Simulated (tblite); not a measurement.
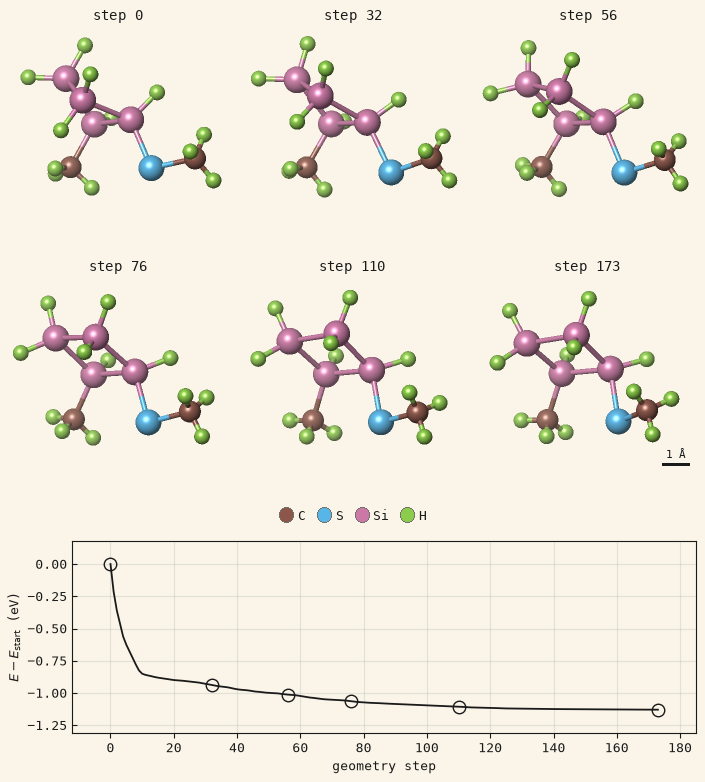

Frames of a relaxation of C$_{2}$H$_{12}$SSi$_{4}$, marked on the history of the run. Style: ball-and-stick. Shown at a tilt.

Theory: GFN2-xTB geometry optimisation, gas phase in tblite 0.8.0. 

Q: What happens along the run?

A: Over 173 geometry steps the energy falls by 1.129 eV. The atom that moves furthest after the best rigid fit is an H atom (2.30 Å). By element the largest moves are H 2.30 Å, Si 1.09 Å, C 0.81 Å, S 0.30 Å. Among the contacts that change: Si–Si 3.055 → 3.363 Å, Si–Si 2.231 → 2.370 Å, Si–Si 2.258 → 2.369 Å, S–Si 2.112 → 2.181 Å. Among the angles between lasting bonds that change: Si–Si–H 110.1° → 126.8°, S–Si–H 114.7° → 101.3°, H–Si–H 116.0° → 102.7°. Groups turn about Si–Si by about 45°, S–Si by about 45°, Si–Si by about 40°. The run took 2 s on 1 thread of Arm Neoverse V2 (shared host). From step 0 to 32: H atoms move most (0.49 Å), energy −0.938 eV. From step 32 to 56: an H atom moves most (0.70 Å), energy −0.075 eV. From step 56 to 76: an H atom moves most (0.64 Å), energy −0.051 eV. From step 76 to 110: an H atom moves most (0.57 Å), energy −0.042 eV. From step 110 to 173: an H atom moves most (0.42 Å), energy −0.023 eV.

```json
{"step": "0", "E − E(0), eV": "0.0000"}
{"step": "1", "E − E(0), eV": "-0.2161"}
{"step": "2", "E − E(0), eV": "-0.3597"}
{"step": "3", "E − E(0), eV": "-0.4629"}
{"step": "4", "E − E(0), eV": "-0.5624"}
{"step": "5", "E − E(0), eV": "-0.6256"}
{"step": "6", "E − E(0), eV": "-0.6768"}
{"step": "7", "E − E(0), eV": "-0.7273"}
{"step": "8", "E − E(0), eV": "-0.7791"}
{"step": "9", "E − E(0), eV": "-0.8251"}
{"step": "10", "E − E(0), eV": "-0.8503"}
{"step": "19", "E − E(0), eV": "-0.8971"}
{"step": "27", "E − E(0), eV": "-0.9160"}
{"step": "36", "E − E(0), eV": "-0.9529"}
{"step": "44", "E − E(0), eV": "-0.9817"}
{"step": "53", "E − E(0), eV": "-1.0034"}
{"step": "61", "E − E(0), eV": "-1.0275"}
{"step": "70", "E − E(0), eV": "-1.0517"}
{"step": "79", "E − E(0), eV": "-1.0712"}
{"step": "87", "E − E(0), eV": "-1.0820"}
{"step": "96", "E − E(0), eV": "-1.0924"}
{"step": "104", "E − E(0), eV": "-1.1011"}
{"step": "113", "E − E(0), eV": "-1.1108"}
{"step": "122", "E − E(0), eV": "-1.1171"}
{"step": "130", "E − E(0), eV": "-1.1220"}
{"step": "139", "E − E(0), eV": "-1.1244"}
{"step": "147", "E − E(0), eV": "-1.1254"}
{"step": "156", "E − E(0), eV": "-1.1269"}
{"step": "164", "E − E(0), eV": "-1.1282"}
{"step": "173", "E − E(0), eV": "-1.1294"}
```
